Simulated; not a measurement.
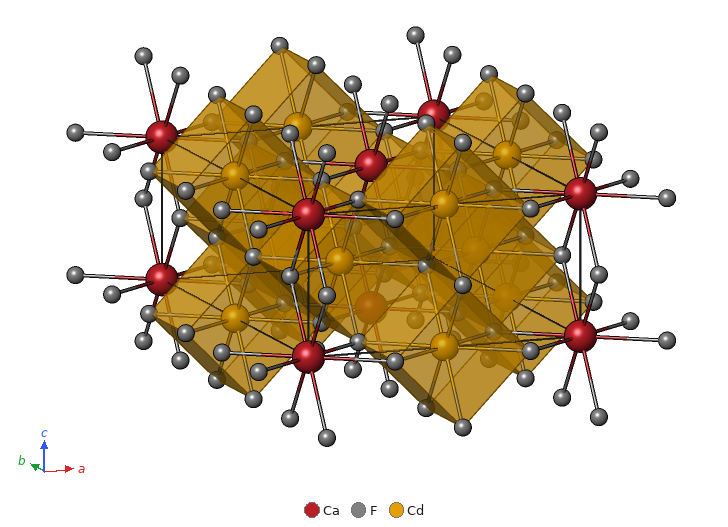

Polyhedral drawing of the structure, looking slightly off an axis. Lines trace the edges of the conventional unit cell. A few atoms beyond the faces are included.

CaCd₃F₈, space group Cmmm (No. 65), a = 7.643 Å, b = 10.804 Å, c = 3.817 Å, α = 90.00°, β = 90.00°, γ = 90.00°. It goes back to a structure type filled with these elements by a generator (whether the compound takes this form wasn't checked). Earlier steps of the study, as a rule a relaxation of our own, may have changed the cell and positions, so they can lie some per cent off the listed ones. A calculation with the program used it as input.

This one geometry was computed with an electronic-structure code (DFT, plane waves, PAW) at five levels of theory: PBE, PBE0, PBE with spin-orbit coupling, HSE06 and r2SCAN. It was relaxed beforehand with r2SCAN.

Which level gives the highest pressure at this volume, and what does that say about its equilibrium volume?

Highest: PBE (4.9 GPa) and PBE with spin-orbit coupling (4.9 GPa), which points to the largest equilibrium volume. Lowest, with the smallest volume: r2SCAN (0.0 GPa). Levels within 0.5 GPa of each other can't be told apart.

How does the band gap change with the level of theory?

PBE with spin-orbit coupling: a gap of 3.67 eV, indirect; PBE: a gap of 3.67 eV, indirect; r2SCAN: a gap of 4.35 eV, indirect; HSE06: a gap of 5.76 eV, indirect; PBE0: a gap of 6.51 eV, indirect.

Collect the results in a table.

| level | cutoff (eV) | k-mesh of the run's cell | gap (eV) | pressure (GPa) |
| --- | --- | --- | --- | --- |
| PBE | 420 | 4×4×6 | 3.67 | 4.9 |
| PBE0 | 420 | 2×2×4 | 6.51 | 1.4 |
| PBE with spin-orbit coupling | 420 | 4×4×6 | 3.67 | 4.9 |
| HSE06 | 420 | 2×2×4 | 5.76 | 1.7 |
| r2SCAN | 500 | 4×4×6 | 4.35 | 0.0 |

Gaps are taken on the k-mesh, the band path or extra points of each run.

Time and hardware: 5 timed runs behind this (inputs of 12 atoms) took 13 to 44 s of wall time each (median 19 s), on one NVIDIA H100 GPU, with 2 threads of AMD EPYC 7R13 (Zen 3). Of these: r2SCAN single point, 14 s; PBE band structure, 19 s; PBE0 single point, 37 s; HSE06 single point, 44 s. Each time covers all that its run computed. The hosts were shared, and the program was a development build.
